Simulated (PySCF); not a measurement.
# CH₅N₃Si: runs on many settings, part 2 of 2

PySCF 2.14.0. Atoms count from 0. Earlier steps stand in the parts before.

## (4) NMR shieldings: HF/pcSseg-1

What the job is given:

```
{"job": {"kind": "nmr", "xc": "HF", "basis": "pcSseg-1", "pop": true}, "charge": 0, "multiplicity": 1}
N     -0.539068     2.935621    -0.142309
C     -0.322486     1.831372     0.072301
Si     0.091893     0.037945     0.443865
N     -1.288663    -0.796511    -0.148860
N      1.419647    -0.620772    -0.424354
H      0.451750    -0.026476     1.862938
H     -2.206493    -0.466078     0.098991
H     -1.271127    -1.802962    -0.159633
H      1.322490    -0.781366    -1.414042
H      2.350940    -0.306118    -0.211425
```

Level: GIAO HF/pcSseg-1 NMR shielding, non-relativistic, gas phase.

What it wrote:

```text
final grid: 82976 points
cycle   1  E = -492.9998781158  dE =  5.398e-01  |g| = 5.181e-01  |ddm| = 2.832e+00
cycle   2  E = -493.0542704540  dE = -5.439e-02  |g| = 3.725e-01  |ddm| = 6.013e-01
cycle   3  E = -493.0825264160  dE = -2.826e-02  |g| = 7.896e-02  |ddm| = 2.425e-01
cycle   4  E = -493.0845475592  dE = -2.021e-03  |g| = 2.216e-02  |ddm| = 8.616e-02
cycle   5  E = -493.0846776879  dE = -1.301e-04  |g| = 5.798e-03  |ddm| = 2.338e-02
cycle   6  E = -493.0846887866  dE = -1.110e-05  |g| = 1.973e-03  |ddm| = 6.359e-03
cycle   7  E = -493.0846902302  dE = -1.444e-06  |g| = 5.480e-04  |ddm| = 2.680e-03
cycle   8  E = -493.0846903833  dE = -1.531e-07  |g| = 1.567e-04  |ddm| = 8.629e-04
cycle   9  E = -493.0846904111  dE = -2.783e-08  |g| = 7.769e-05  |ddm| = 3.077e-04
cycle  10  E = -493.0846904211  dE = -9.971e-09  |g| = 3.476e-05  |ddm| = 1.791e-04
cycle  11  E = -493.0846904232  dE = -2.086e-09  |g| = 8.202e-06  |ddm| = 1.035e-04
cycle  12  E = -493.0846904233  dE = -6.321e-11  |g| = 3.577e-06  |ddm| = 1.805e-05
converged SCF energy = -493.0846904233

GIAO shielding tensors (ppm)
atom      isotropic    diamagn.    paramagn.     s11        s22        s33       span
  0 N      -92.757     337.055    -429.812   -297.025   -279.834    298.587    595.612
  1 C       58.790     264.712    -205.922    -59.819    -58.449    294.636    354.455
  2 Si     442.952     874.637    -431.685    395.600    440.281    492.975     97.374
  3 N      257.629     319.277     -61.648    221.445    271.079    280.363     58.918
  4 N      253.310     320.173     -66.863    221.861    266.679    271.391     49.530
  5 H       27.707      28.710      -1.003     24.664     25.222     33.234      8.571
  6 H       31.380      30.706       0.674     23.728     26.995     43.417     19.689
  7 H       31.255      30.787       0.468     23.460     26.977     43.328     19.868
  8 H       30.949      31.501      -0.552     23.692     27.027     42.128     18.436
  9 H       31.327      30.486       0.842     24.181     26.177     43.625     19.444
```

Wall time 3.3 s (1 thread of Arm Neoverse V1, shared host); peak memory 0.55 GiB.

This run: δ C1 134.6, N0 360.3, N3 12.1, Si2 -49.7, H5 4.44, H6 0.92 ppm (means over like atoms).

## (5) Indirect couplings: B97-2/def2-SVPD

Same as in step 4 but for these lines:

```diff
@@ -1,2 +1,2 @@
-{"job": {"kind": "nmr", "xc": "HF", "basis": "pcSseg-1", "pop": true}, "charge": 0, "multiplicity": 1}
+{"job": {"kind": "j", "xc": "B97-2", "basis": "def2-SVPD", "scf": {"guess": "atom"}}, "charge": 0, "multiplicity": 1}
 N     -0.539068     2.935621    -0.142309
```

Level: B97-2/def2-SVPD indirect spin-spin coupling, non-relativistic, gas phase.

What it wrote:

```text
final grid: 82976 points
cycle   1  E = -494.2335369621  dE =  1.201e+00  |g| = 1.332e+00  |ddm| = 4.071e+00
cycle   2  E = -493.6992927809  dE =  5.342e-01  |g| = 1.946e+00  |ddm| = 4.510e+00
cycle   3  E = -494.5830255285  dE = -8.837e-01  |g| = 4.180e-01  |ddm| = 3.227e+00
cycle   4  E = -494.6187240716  dE = -3.570e-02  |g| = 1.641e-01  |ddm| = 4.486e-01
cycle   5  E = -494.6245036220  dE = -5.780e-03  |g| = 3.766e-02  |ddm| = 2.390e-01
cycle   6  E = -494.6248867174  dE = -3.831e-04  |g| = 3.413e-03  |ddm| = 5.497e-02
cycle   7  E = -494.6248900886  dE = -3.371e-06  |g| = 1.361e-03  |ddm| = 6.562e-03
cycle   8  E = -494.6248904950  dE = -4.064e-07  |g| = 4.856e-04  |ddm| = 1.855e-03
cycle   9  E = -494.6248905461  dE = -5.112e-08  |g| = 1.338e-04  |ddm| = 8.045e-04
cycle  10  E = -494.6248905505  dE = -4.359e-09  |g| = 1.406e-05  |ddm| = 2.012e-04
cycle  11  E = -494.6248905505  dE = -5.036e-11  |g| = 4.452e-06  |ddm| = 3.467e-05
converged SCF energy = -494.6248905505

Indirect spin-spin couplings (Hz)
  i      j    bonds     total        FC       PSO       DSO        SD
  0 N    1 C    1    -54.631   -51.682     1.879     0.007    -4.834
  0 N    2 Si   2     -0.997    -1.908     0.565    -0.033     0.378
  0 N    3 N    3      0.901     0.933    -0.013    -0.011    -0.008
  0 N    4 N    3      0.215     0.276    -0.011    -0.012    -0.038
  0 N    5 H    3     -1.635    -1.559    -0.218     0.142     0.000
  0 N    7 H    4     -0.324    -0.407    -0.125     0.184     0.023
  0 N    8 H    4      0.186     0.115    -0.056     0.098     0.030
  0 N    9 H    4      0.163     0.112    -0.054     0.096     0.009
  1 C    2 Si   1    -92.028   -92.451     1.099    -0.140    -0.535
  1 C    3 N    2    -12.311   -12.311     0.004    -0.011     0.007
  1 C    4 N    2     -1.351    -1.354     0.064     0.008    -0.068
  1 C    5 H    2     25.152    25.283    -0.095    -0.037         -
  1 C    6 H    3     -0.097    -0.203    -0.047     0.152         -
  1 C    7 H    3      8.747     8.932     0.277    -0.462         -
  1 C    8 H    3     -1.059    -1.004     0.030    -0.084         -
  1 C    9 H    3     -1.189    -1.131     0.031    -0.089         -
  2 Si   3 N    1     33.941    35.837    -2.158     0.038     0.223
  2 Si   4 N    1     28.262    30.411    -2.396     0.037     0.210
  2 Si   5 H    1   -212.506  -212.868     0.986    -0.370    -0.254
  2 Si   6 H    2     -0.118    -0.886     0.457     0.331    -0.020
  2 Si   7 H    2      0.738    -0.128     0.517     0.328     0.021
  2 Si   8 H    2      3.364     2.369     0.597     0.332     0.067
  2 Si   9 H    2     -0.296    -1.203     0.587     0.337    -0.016
  3 N    4 N    2      6.830     6.907    -0.071    -0.004    -0.002
  3 N    5 H    2     -2.533    -2.694    -0.013     0.192    -0.017
  3 N    6 H    1    -89.523   -86.283    -2.681    -0.312    -0.247
  3 N    7 H    1    -89.211   -85.963    -2.693    -0.314    -0.241
  3 N    8 H    3     -0.228    -0.217    -0.006    -0.005     0.000
  3 N    9 H    3     -5.129    -5.253    -0.121     0.250    -0.005
  4 N    5 H    2    -12.984   -13.145     0.048     0.098     0.015
  4 N    6 H    3     -4.908    -5.027    -0.126     0.248    -0.003
  4 N    7 H    3      0.038     0.042    -0.021     0.015     0.002
  4 N    8 H    1    -88.192   -85.038    -2.612    -0.313    -0.229
  4 N    9 H    1    -89.008   -85.737    -2.715    -0.304    -0.252
  5 H    6 H    3     -1.835    -1.022     0.697    -1.511         -
  5 H    7 H    3     -1.692    -0.893     0.655    -1.454         -
  5 H    8 H    3      5.680     7.196     1.596    -3.112         -
  5 H    9 H    3     -0.325    -0.142     0.281    -0.464         -
  6 H    7 H    2     -9.696    -9.788     4.851    -4.759         -
  6 H    8 H    4     -0.771    -0.145     1.244    -1.871         -
  6 H    9 H    4      0.661     1.665     1.537    -2.541         -
  7 H    9 H    4     -0.850    -0.176     1.303    -1.978         -
  8 H    9 H    2     -9.377    -9.448     4.846    -4.775         -
```

Wall time 16 s (1 thread of Arm Neoverse V1, shared host); peak memory 0.61 GiB.

This basis has no tight s functions, so the Fermi-contact terms are rough.

This run: J(Si2,H5) -212.5 Hz, J(C1,Si2) -92.0 Hz, J(N3,H6) -89.0 Hz (means over like pairs).

## (6) Nuclear shieldings: PBE0/MINI

Same as in step 5 but for these lines:

```diff
@@ -1,2 +1,2 @@
-{"job": {"kind": "j", "xc": "B97-2", "basis": "def2-SVPD", "scf": {"guess": "atom"}}, "charge": 0, "multiplicity": 1}
+{"job": {"kind": "nmr", "xc": "PBE0", "basis": "MINI", "pop": true, "scf": {"conv": 1e-06}}, "charge": 0, "multiplicity": 1}
 N     -0.539068     2.935621    -0.142309
```

Level: GIAO PBE0/MINI NMR shielding, non-relativistic, gas phase.

What it wrote:

```text
final grid: 82976 points
cycle   1  E = -491.2563527409  dE =  6.870e-01  |g| = 6.078e-01  |ddm| = 4.672e+00
cycle   2  E = -491.1263697821  dE =  1.300e-01  |g| = 9.281e-01  |ddm| = 2.327e+00
cycle   3  E = -491.3675322363  dE = -2.412e-01  |g| = 1.935e-01  |ddm| = 1.475e+00
cycle   4  E = -491.3776023237  dE = -1.007e-02  |g| = 3.907e-02  |ddm| = 2.610e-01
cycle   5  E = -491.3780667829  dE = -4.645e-04  |g| = 4.246e-03  |ddm| = 6.224e-02
cycle   6  E = -491.3780717431  dE = -4.960e-06  |g| = 2.517e-03  |ddm| = 1.280e-02
cycle   7  E = -491.3780737259  dE = -1.983e-06  |g| = 2.178e-04  |ddm| = 4.518e-03
cycle   8  E = -491.3780737432  dE = -1.737e-08  |g| = 2.714e-05  |ddm| = 4.710e-04
converged SCF energy = -491.3780737432

GIAO shielding tensors (ppm)
atom      isotropic    diamagn.    paramagn.     s11        s22        s33       span
  0 N      -42.647     320.486    -363.132   -225.054   -210.248    307.363    532.417
  1 C      140.548     262.451    -121.904     63.488     68.968    289.187    225.699
  2 Si     640.626     869.783    -229.156    579.815    628.196    713.868    134.052
  3 N      355.061     306.130      48.931    256.563    311.546    497.075    240.511
  4 N      341.658     307.799      33.859    260.302    307.846    456.827    196.526
  5 H       27.017      28.129      -1.113     22.650     24.184     34.215     11.564
  6 H       31.878      27.039       4.839     21.660     27.856     46.118     24.459
  7 H       31.952      26.842       5.109     21.536     27.559     46.760     25.225
  8 H       31.107      26.189       4.918     21.708     27.142     44.469     22.761
  9 H       31.399      27.260       4.139     22.013     26.429     45.755     23.742
```

It took 2.2 s on 1 thread of Arm Neoverse V1, shared host; peak memory 0.42 GiB.

This run: δ C1 86.2, N0 344.2, N3 -46.8, Si2 -24.9, H5 3.71, H6 -0.86 ppm (means over like atoms).

## (7) Comparing the runs: spin-spin couplings

Couplings (Hz), each a mean over the pairs like the one named, with basis size and wall time:

```
                    run  Si2–H5  N3–H6  C1–Si2  N0–C1  Si2–N3  C1–H5  H6–H7  functions  time
PBE0/IGLO-II in acetone  -238.2  -71.8   -67.8  -13.1    21.3   25.0  -10.4        153  16 s
        B97-2/def2-SVPD  -212.5  -89.0   -92.0  -54.6    31.1   25.2   -9.5        144  16 s
```

## (8) Comparing the runs: NMR shifts

Shifts (ppm), means over like atoms, with basis size and wall time:

```
              run     C1    H5     H6     N0     N3    Si2  functions   time
B3LYP/aug-cc-pVDZ  119.5  5.47   0.52  305.4   18.4  -48.4        164   14 s
      HF/pcSseg-1  134.6  4.44   0.92  360.3   12.1  -49.7        117  3.3 s
        PBE0/MINI   86.2  3.71  -0.86  344.2  -46.8  -24.9         34  2.2 s
```

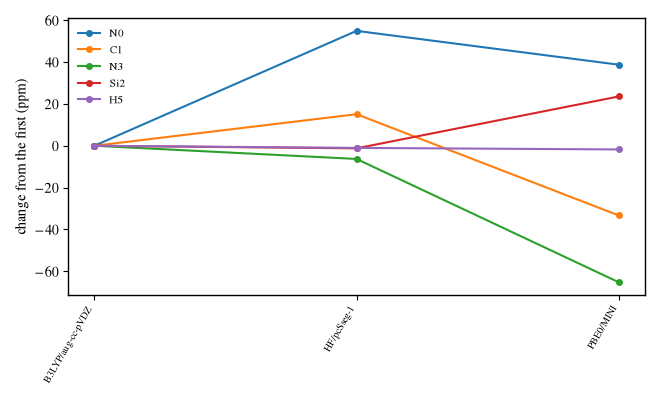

How five of the tabulated atoms move from run to run.

## (9) What came out

This closing draws on all 2 parts.

| quantity | value |
| --- | --- |
| largest coupling of the table (PBE0/IGLO-II) | 1J(Si,H) Si2–H5, -238.2 Hz |
| 13C shifts against TMS (B3LYP/aug-cc-pVDZ) | 119.5 ppm |
| 1H shifts against TMS (B3LYP/aug-cc-pVDZ, means over atoms taken as alike) | 5.47, 0.52 ppm |
| 15N shifts against NH3 (B3LYP/aug-cc-pVDZ, means over atoms taken as alike) | 305.4, 18.4 ppm |
| 29Si shifts against TMS (B3LYP/aug-cc-pVDZ) | -48.4 ppm |
| range of J(Si2,H5), mean over like pairs | -238.2 to -212.5 Hz |
| range of the shift of N0 (minimal bases aside) | 305.4 to 360.3 ppm |
| property runs in this session | 5, of which 0 failed and 1 gave unsound results |

**Reading.** Single values in the summary come from the first sound run of each kind (PBE0/IGLO-II; B3LYP/aug-cc-pVDZ), which need not be the best level. Of the pairs tabulated at PBE0/IGLO-II, Si2–H5 couples most strongly (-238.2 Hz; Fermi contact -238.6 Hz). At B3LYP/aug-cc-pVDZ: Shielding is most anisotropic at N0 (span 514 ppm, paramagnetic term -352 ppm). The coupling Si2–H5, as a mean over pairs of its kind, runs from -238.2 Hz (PBE0/IGLO-II in acetone) to -212.5 Hz (B97-2/def2-SVPD). Leaving out the minimal-basis runs, which are unusable for shieldings: Across the 2 runs the shift of N0 moves most, between 305.4 (B3LYP/aug-cc-pVDZ) and 360.3 ppm (HF/pcSseg-1). Couplings from bases without tight functions are rough.
